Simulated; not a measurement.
# CdRe in the Bh ordering: lattice stability ahead of a resistivity run

Question: is the lattice of CdRe in the Bh ordering stable, and if so, what are its coupling constant and resistivity?

Calculated with an electronic-structure code; DFT PBE, scalar-relativistic, plane waves, PAW.

The structure was built from a prototype and need not be the compound's stable phase.

## 1. The structure

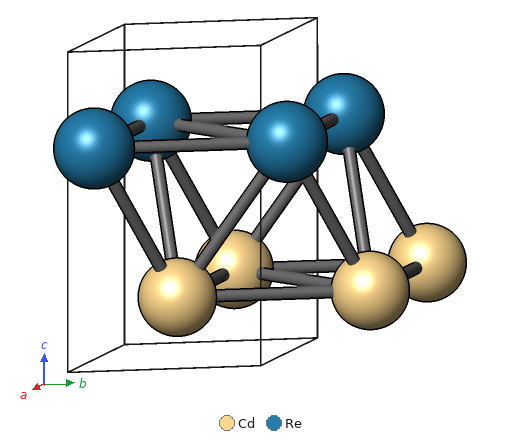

The starting structure, seen slightly off an axis (cadmium orange, rhenium blue). 2×2×1 cells are drawn.

## 2. A first look on a coarse mesh

A single point on a coarse mesh shows the starting pressure, whether the crystal is a metal and what a step costs.

File input.yaml:

```yaml
crystal:
  lattice:
    - [2.95022, 0.0, 0.0]
    - [-1.47511, 2.55497, 0.0]
    - [0.0, 0.0, 4.81771]
  atoms:
    - { symbol: Cd, position: [0.33333333, 0.66666667, 0.25] }
    - { symbol: Re, position: [0.66666667, 0.33333333, 0.75] }
kpoints:
  mp_grid: { grid: [9, 9, 4] }
hamiltonian:
  xc: pbe
scf:
  occupations: { method: gaussian, width: 0.1 }
output:
  forces: true
  stress: true
  eigenvalues: true
```

Command:

```bash
dft run input.yaml --threads 4 --pin off --max-ram 8192MiB --backend cpu --events-out ev --progress --plain --runs-dir out
```

Numbers of over 12 decimals in the logs are rounded to 6 here.

Log:

```text
[the first part of the log is left out]
Internal energy: -19121.042758 eV  (E = F + TS)
E sigma→0 (E₀):  -19121.047559 eV
Entropy (-TS):   -0.009602 eV (-4.801 meV/atom)
Fermi energy:    18.228584 eV
--- Per-component energies (eV) ---
  E_band       = -472.574817
  E_kinetic    = 1037.955265
  E_local      = -3688.303290  (includes V_loc(G=0)·N_el)
  E_nonlocal   = 82.429399
  E_hartree    = 1648.988650
  E_xc         = -578.292323
  E_vxc        = -522.733827  (∫ρ·V_xc dr)
  E_paw        = -12740.315309  (= ΣΔE_a)
  E_vpaw       = -679.898817  (= ΣTr[D̂ρ^β])
  E_aug_tail   = -0.000064  (compensation charges beyond the density's cutoff)
  E_ewald      = -4883.505087
  E_smearing   = -0.009602  (= −TS)
  E_closure    = -0.000000  (closes the sum)
  Σ components = -19121.052360   (vs F -19121.052360, Δ=0.00e0)
--- Forces (eV/Å), atoms counted from 1 ---
  atom   1  Cd     0.00000000    -0.00000000     0.00000000
  atom   2  Re     0.00000000     0.00000000    -0.00000000
  max |Σ_I F_I| component: 3.70e-17 eV/Å
--- Stress (GPa, compression-positive) ---
      -15.096823       0.000000       0.000000
        0.000000     -15.096823       0.000000
        0.000000       0.000000      -0.846049
  P = ⅓ Tr σ = -10.3466 GPa (-103.466 kbar)
--- Band table (eV; the first three rows and the last of 36) ---
  k-point 0: bands = ["-84.4290", "-61.8310", "-45.4824", "-45.4824", "-45.4184", "-23.7253", "-23.3978", "-23.3978", "8.7506", "9.1022", "9.3406", "9.3406", "10.0317", "10.0317", "14.1111", "16.9059", "17.2449", "17.2449", "19.3691", "19.3691", "22.1692", "31.4435"]
  k-point 1: bands = ["-84.4290", "-61.8311", "-45.4824", "-45.4824", "-45.4183", "-23.7268", "-23.3978", "-23.3978", "8.7839", "9.3331", "9.3331", "9.6481", "10.0314", "10.0314", "13.2065", "16.0894", "17.2899", "17.2899", "19.3555", "19.3555", "24.4539", "31.0463"]
  k-point 2: bands = ["-84.4290", "-61.8311", "-45.4824", "-45.4824", "-45.4182", "-23.7281", "-23.3978", "-23.3978", "8.8098", "9.3260", "9.3260", "10.0306", "10.0306", "11.1360", "11.2702", "15.7332", "17.3387", "17.3387", "19.3373", "19.3373", "27.3711", "30.2793"]
  k-point 35: bands = ["-84.4236", "-61.7983", "-45.5248", "-45.5245", "-45.4109", "-23.7110", "-23.7093", "-23.6579", "9.2240", "9.3915", "9.4973", "9.5306", "9.7469", "15.6730", "15.7463", "16.0962", "16.6711", "18.2825", "19.9219", "22.8755", "23.5407", "23.6134"]
```

Run time: 1.6 s. Hardware: 4 threads of Intel Xeon Platinum 8559C (Emerald Rapids), shared host; peak memory 0.39 GiB; 2.6 s of CPU time.

This step gave:

| Property | Result |
| --- | --- |
| pressure | -10.35 GPa |
| volume per atom | 18.16 Å³ |
| metallic on mesh | yes |
| gap on the k-mesh | 0 eV |

The start is at -10 GPa on this mesh and has no gap.

## 3. Rough relaxation

The start is far from rest, so a relaxation with loose thresholds does the first part.

input.yaml, as its differences from that of step 2:

```diff
@@ -18 +18,6 @@
   eigenvalues: true
+relax:
+  adjacent_minimum: "off"
+  f_tol: 0.05
+  max_steps: 80
+  cell: { stress_tol: 0.5 }
```

Log:

```text
[...]
Crystal: 2 atoms, lattice volume = 36.315 Å³
Basis set: ecut = 420 eV, 701 PW (Γ), exchange–correlation on 40×40×72 points (8 copies of the dense FFT grid, shifted against one another)
Bands: 22, of which v1, the nominal top of the filled ones, is band 18 counted from 1 (17 counted from 0)
Symmetry: 12 space group operations
[...]
k-points: 36 of 324 (time reversal used)
[...]
SCF iter   1: F=—  HF=-19121.065448 eV  |F-HF|=—  |Δ(HF+E_count)|=         —  Δρ=9.04e-3  dr2=6.40e-2  ethr=1.77e-3  ⟨swp⟩=5.0  Hψ=3047  notcnv=0
[...]
SCF iter   7: F=-19121.052360 eV  HF=-19121.052360 eV  |F-HF|=1.96e-9  |Δ(HF+E_count)|=   3.35e-8  Δρ=5.50e-6  dr2=8.28e-9  ethr=2.86e-10  ⟨swp⟩=5.4  Hψ=3051  notcnv=0
SCF 1 converged in 7 iterations: F = -19121.052360 eV  dr2 = 8.28e-9
[...]
relax step   1: F+E_penalty+E_count = -19121.05236014 eV  Δ(F+E_penalty+E_count) = +0.000e0 eV  max|allowed force component| = 1.295e-16 eV/Å  Δτ_max = 0.0000 Å  P = -10.347 GPa  Ω = 36.315 Å³  (7 SCF iters, dr2 threshold 1.00e-7 eV, accepted)
Crystal: 2 atoms, lattice volume = 32.897 Å³
Basis set: ecut = 420 eV, 665 PW (Γ), exchange–correlation on 40×40×72 points (8 copies of the dense FFT grid, shifted against one another)
[...]
iter 1 solved again at ethr=1.24e-4 eV; its pass at ethr=3.10e-3 eV (dr2=4.35e-2 eV) is discarded
[...]
SCF iter   6: F=-19121.175977 eV  HF=-19121.175977 eV  |F-HF|=9.03e-8  |Δ(HF+E_count)|=   1.49e-7  Δρ=1.78e-5  dr2=1.51e-7  ethr=5.71e-10  ⟨swp⟩=5.8  Hψ=3210  notcnv=0
SCF 2 converged in 6 iterations: F = -19121.175977 eV  dr2 = 1.51e-7
relax step   2: F+E_penalty+E_count = -19121.17597725 eV  Δ(F+E_penalty+E_count) = -1.236e-1 eV  max|allowed force component| = 5.551e-17 eV/Å  Δτ_max = 0.0000 Å  P = +7.737 GPa  Ω = 32.897 Å³  energy of the carried Pulay correction = +2.242e-3 eV  (6 SCF iters, dr2 threshold 2.00e-7 eV, accepted)
Crystal: 2 atoms, lattice volume = 34.262 Å³
[...]
SCF iter   6: F=-19121.208880 eV  HF=-19121.208880 eV  |F-HF|=3.63e-9  |Δ(HF+E_count)|=   3.81e-8  Δρ=9.61e-6  dr2=2.33e-8  ethr=5.71e-10  ⟨swp⟩=5.1  Hψ=3150  notcnv=0
SCF 3 converged in 6 iterations: F = -19121.208880 eV  dr2 = 2.33e-8
relax step   3: F+E_penalty+E_count = -19121.20888006 eV  Δ(F+E_penalty+E_count) = -3.290e-2 eV  max|allowed force component| = 5.089e-17 eV/Å  Δτ_max = 0.0000 Å  P = -0.419 GPa  Ω = 34.262 Å³  energy of the carried Pulay correction = +1.319e-3 eV  (6 SCF iters, dr2 threshold 2.00e-7 eV, accepted)
[...]
relax step   4: F+E_penalty+E_count = -19121.20981228 eV  Δ(F+E_penalty+E_count) = -9.322e-4 eV  max|allowed force component| = 1.318e-16 eV/Å  Δτ_max = 0.0000 Å  P = +0.019 GPa  Ω = 34.214 Å³  energy of the carried Pulay correction = +1.351e-3 eV  (4 SCF iters, dr2 threshold 2.00e-7 eV, accepted)
[...]
SCF iter   4: F=-19121.208508 eV  HF=-19121.208508 eV  |F-HF|=6.22e-10  |Δ(HF+E_count)|=   1.38e-8  Δρ=2.90e-6  dr2=1.84e-9  ethr=5.71e-12  ⟨swp⟩=4.6  Hψ=2669  notcnv=0
SCF 5 converged in 4 iterations: F = -19121.208508 eV  dr2 = 1.84e-9
relax step   5: F+E_penalty+E_count = -19121.20850848 eV  Δ(F+E_penalty+E_count) = +1.304e-3 eV  max|allowed force component| = 1.388e-16 eV/Å  Δτ_max = 0.0000 Å  P = +0.016 GPa  Ω = 34.214 Å³  stress off target by 3.79e-2 GPa  SCF on the basis re-selected at this cell (its energy is not comparable with the rows above)  (4 SCF iters)
basis re-selected at this cell: Δ(F+E_penalty+E_count) = +1.304e-3 eV, ΔP = -0.004 GPa vs the last step (what re-selecting the basis moved, of the pressure what is left beyond the Pulay correction that the steps carried, after the strain that the cell walked since its last selection, with what the two solves' SCF thresholds leave and, on support functions, any second-order correction that the steps lacked; it is no m [...]
SCF converged after 4 iterations
Free energy (F): -19121.208508 eV
[...]
Internal energy: -19121.201016 eV  (E = F + TS)
E sigma→0 (E₀):  -19121.204762 eV
Entropy (-TS):   -0.007493 eV (-3.746 meV/atom)
Fermi energy:    19.731388 eV
[...]
--- Stress (GPa, compression-positive) ---
        0.004529       0.000000       0.000000
       -0.000000       0.004529      -0.000000
       -0.000000      -0.000000       0.037924
  P = ⅓ Tr σ = 0.0157 GPa (0.157 kbar)
--- Band table (eV; the first three rows and the last of 36) ---
  k-point 0: bands = [... 14 lower, 14.8238, 17.6495, 18.6033, 18.6033, 21.1952, 21.1952, 22.9854, 33.3914]
  k-point 1: bands = [... 14 lower, 13.9939, 16.8881, 18.6334, 18.6334, 21.1869, 21.1869, 25.1001, 32.3239]
  k-point 2: bands = [... 14 lower, 12.1933, 16.5382, 18.6648, 18.6648, 21.1766, 21.1766, 27.7957, 30.7757]
  k-point 35: bands = [... 14 lower, 17.1278, 17.4476, 17.9375, 19.7381, 21.6222, 24.2427, 25.2563, 25.9037]
--- Relaxed structure (4 steps of the walk, 4 accepted, 1 SCFs on fresh bases) ---
  F+E_penalty+E_count = -19121.20850848 eV   max|allowed force component| = 1.388e-16 eV/Å   (the final SCF, on the basis selected at the relaxed cell)
  cell:  # Å, volume = 34.2145 Å³
    - [2.824509, 0, 8.028351610319074e-19]
    - [-1.412254, 2.446096, -4.0141758051595353e-19]
    - [1.311028856266701e-18, 0, 4.952148]
  atoms:
    - { symbol: Cd, position: [0.333333, 0.666667, 0.250000] }
    - { symbol: Re, position: [0.666667, 0.333333, 0.75] }
```

Elapsed: 2.4 s, on 4 threads; peak memory 0.43 GiB.

The steps of the relaxation:

```csv
step,energy less that of the first step (eV),largest force component (eV/Å),pressure (GPa),volume (Å³)
1,0.0000,0.0000,-10.35,36.31
2,-0.1236,0.0000,7.74,32.90
3,-0.1565,0.0000,-0.42,34.26
4,-0.1575,0.0000,0.02,34.21
5*,-0.1561,0.0000,0.02,34.21
```

Relaxation steps marked * repeat the geometry before them on a plane-wave basis chosen anew for their cell, so energy and pressure can jump there.

The run keeps the 12 symmetry operations that it works with, so distortions that break them were not tested.

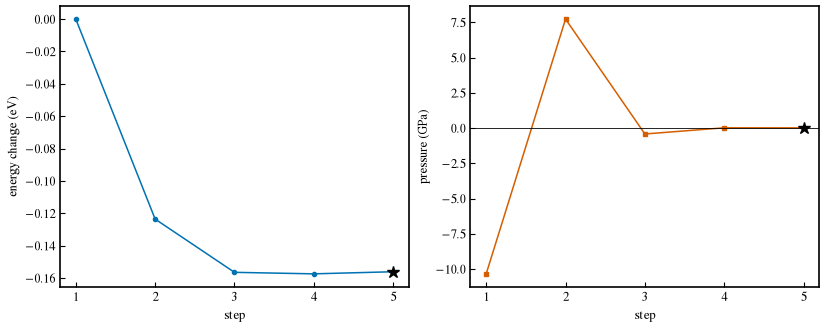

Energy and pressure along the relaxation. Stars mark steps on a basis chosen anew.

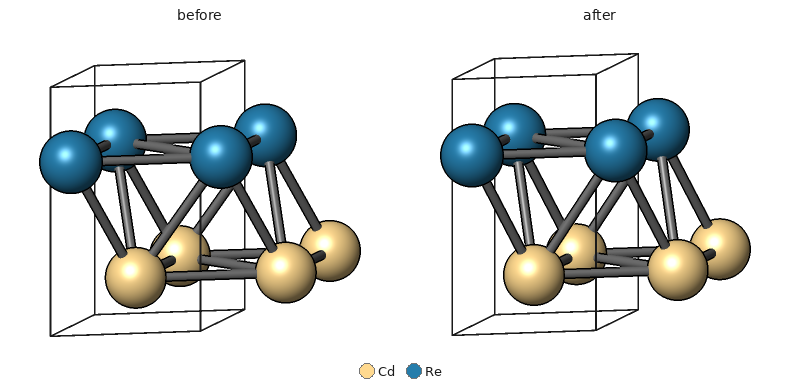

The structure before and after the relaxation, drawn at the same scale.

```csv
"conventional cell, symmetrised",before,after,change
a (Å),2.950,2.825,-4.3 %
b (Å),2.950,2.825,-4.3 %
c (Å),4.818,4.952,+2.8 %
volume (Å³/atom),18.16,17.11,-5.8 %
```

Final coordinates:

```cif
data_structure
_symmetry_space_group_name_H-M 'P 1'
_symmetry_Int_Tables_number 1
_cell_length_a 2.8245
_cell_length_b 2.8245
_cell_length_c 4.9521
_cell_angle_alpha 90.000
_cell_angle_beta 90.000
_cell_angle_gamma 120.000
_cell_volume 34.21
loop_
_atom_site_label
_atom_site_type_symbol
_atom_site_fract_x
_atom_site_fract_y
_atom_site_fract_z
_atom_site_occupancy
Cd1 Cd 0.33333 0.66667 0.25000 1
Re2 Re 0.66667 0.33333 0.75000 1
```

Numbers from this step:

| Property | Result |
| --- | --- |
| pressure | 0.01566 GPa |
| volume per atom | 17.11 Å³ |

The largest force is now zero by symmetry and the largest stress component 0.038 GPa.

## 4. Relaxing cell and atoms

Lattice constant and positions set the bands and the force constants, so the cell is relaxed first.

input.yaml, the sections that differ from step 3:

```yaml
crystal:
  lattice:
    - [2.8245088372, 0.0, 0.0]
    - [-1.4122544186, 2.4460964062, 0.0]
    - [0.0, 0.0, 4.9521482635]
  atoms:
    - { symbol: Cd, position: [0.3333333333, 0.6666666667, 0.25] }
    - { symbol: Re, position: [0.6666666667, 0.3333333333, 0.75] }
kpoints:
  mp_grid: { grid: [12, 12, 6] }
relax:
  adjacent_minimum: "off"
  f_tol: 0.005
  max_steps: 80
  cell: { stress_tol: 0.05 }
# hamiltonian, scf, output: as in step 3
```

Log:

```text
[the first part of the log is left out]
  E_hartree    = 1599.921401
  E_xc         = -580.097307
  E_vxc        = -525.127923  (∫ρ·V_xc dr)
  E_paw        = -12740.153345  (= ΣΔE_a)
  E_vpaw       = -679.644016  (= ΣTr[D̂ρ^β])
  E_aug_tail   = -0.000061  (compensation charges beyond the density's cutoff)
  E_ewald      = -4979.397346
  E_smearing   = -0.004850  (= −TS)
  E_closure    = 0.000000  (closes the sum)
  Σ components = -19121.212875   (vs F -19121.212875, Δ=0.00e0)
[...]
--- Stress (GPa, compression-positive) ---
        0.000242       0.000000       0.000000
        0.000000       0.000242       0.000000
        0.000000       0.000000      -0.000688
  P = ⅓ Tr σ = -0.0001 GPa (-0.001 kbar)
--- Band table (eV; the first three rows and the last of 76) ---
[...]
--- Relaxed structure (5 steps of the walk, 4 accepted, 1 SCFs on fresh bases) ---
[...]
cell:  # Å, volume = 34.1020 Å³
    - [2.831393, 0, 0.0]
    - [-1.415697, 2.452059, 0.0]
    - [0.0, 0.0, 4.911893]
  atoms:
    - { symbol: Cd, position: [0.333333, 0.666667, 0.250000] }
    - { symbol: Re, position: [0.666667, 0.333333, 0.750000] }
```

It took 4.9 s on 4 threads; peak memory 0.47 GiB; 17 s of CPU time.

Relaxation path:

```csv
step,energy less that of the first step (eV),largest force component (eV/Å),pressure (GPa),volume (Å³)
1,0.0000,0.0000,-0.35,34.21
2,0.0019,0.0000,1.39,33.81
3,-0.0020,0.0000,-0.38,34.17
4,-0.0022,0.0000,0.14,34.08
5,-0.0022,0.0000,0.00,34.10
6,-0.0021,0.0000,0.00,34.10
```

The log counts 1 steps on a newly chosen plane-wave basis, not all of them marked here; energy and pressure can jump at such steps. Relaxation step 2 was tried and not accepted.

```csv
"conventional cell, symmetrised",before,after,change
a (Å),2.825,2.831,+0.2 %
b (Å),2.825,2.831,+0.2 %
c (Å),4.952,4.912,-0.8 %
volume (Å³/atom),17.11,17.05,-0.3 %
```

The relaxed structure:

```
Cd Re
1.0
     2.83139    0.00000    0.00000
    -1.41570    2.45206    0.00000
     0.00000    0.00000    4.91189
Cd Re
1 1
Direct
  0.33333 0.66667 0.25000
  0.66667 0.33333 0.75000
```

Numbers from this step:

| Property | Result |
| --- | --- |
| pressure | -6.80e-5 GPa |
| volume per atom | 17.05 Å³ |

The largest force is now zero by symmetry and the largest stress component 6.9e-4 GPa.

## 5. Relaxing tightly for phonons

No force is left; the cell is relaxed once more with another smearing and tight thresholds.

input.yaml, the sections that differ from step 4:

```yaml
crystal:
  lattice:
    - [2.8313933464, 0.0, 0.0]
    - [-1.4156966732, 2.4520585661, 0.0]
    - [0.0, 0.0, 4.9118927264]
  atoms:
    - { symbol: Cd, position: [0.3333333333, 0.6666666667, 0.25] }
    - { symbol: Re, position: [0.6666666667, 0.3333333333, 0.75] }
scf:
  occupations: { method: methfessel_paxton, width: 0.2 }
relax:
  adjacent_minimum: "off"
  f_tol: 0.001
  max_steps: 60
  cell: { stress_tol: 0.01 }
# kpoints, hamiltonian, output: as in step 4
```

Log:

```text
[the first part of the log is left out]
  E_hartree    = 1599.655951
  E_xc         = -580.103102
  E_vxc        = -525.135224  (∫ρ·V_xc dr)
  E_paw        = -12740.151685  (= ΣΔE_a)
  E_vpaw       = -679.642965  (= ΣTr[D̂ρ^β])
  E_aug_tail   = -0.000062  (compensation charges beyond the density's cutoff)
  E_ewald      = -4979.810228
  E_smearing   = 0.004000  (= −TS)
  E_closure    = 0.000000  (closes the sum)
  Σ components = -19121.209228   (vs F -19121.209228, Δ=0.00e0)
[...]
--- Stress (GPa, compression-positive) ---
        0.008438       0.000000      -0.000000
        0.000000       0.008438      -0.000000
       -0.000000      -0.000000       0.006335
  P = ⅓ Tr σ = 0.0077 GPa (0.077 kbar)
--- Band table (eV; the first three rows and the last of 76) ---
[...]
--- Relaxed structure (4 steps of the walk, 3 accepted, 1 SCFs on fresh bases) ---
[...]
cell:  # Å, volume = 34.0948 Å³
    - [2.831523, 0.0, 0.0]
    - [-1.415762, 2.452171, 0.0]
    - [0.0, 0.0, 4.910403]
  atoms:
    - { symbol: Cd, position: [0.333333, 0.666667, 0.25] }
    - { symbol: Re, position: [0.666667, 0.333333, 0.750000] }
```

It took 3.8 s on 4 threads; peak memory 0.48 GiB.

Little changed from the start: no atom moved by 0.005 Å and no cell edge by 0.1 %.

Numbers from this step:

```yaml
pressure: 0.007737 GPa
```

The largest force is now zero by symmetry and the largest stress component 0.0084 GPa, small enough for phonons.

[end of part 1 of 2]

[Logs are printed without paths, hosts, clocks, repeated set-up lines and the standing remarks that a program may print on its own settings, such as how far it seeks lower states.]

[Hosts, paths, dates, database ids (printed as entryN), source tags and the programs' standing remarks are cut or masked in the printed files.]
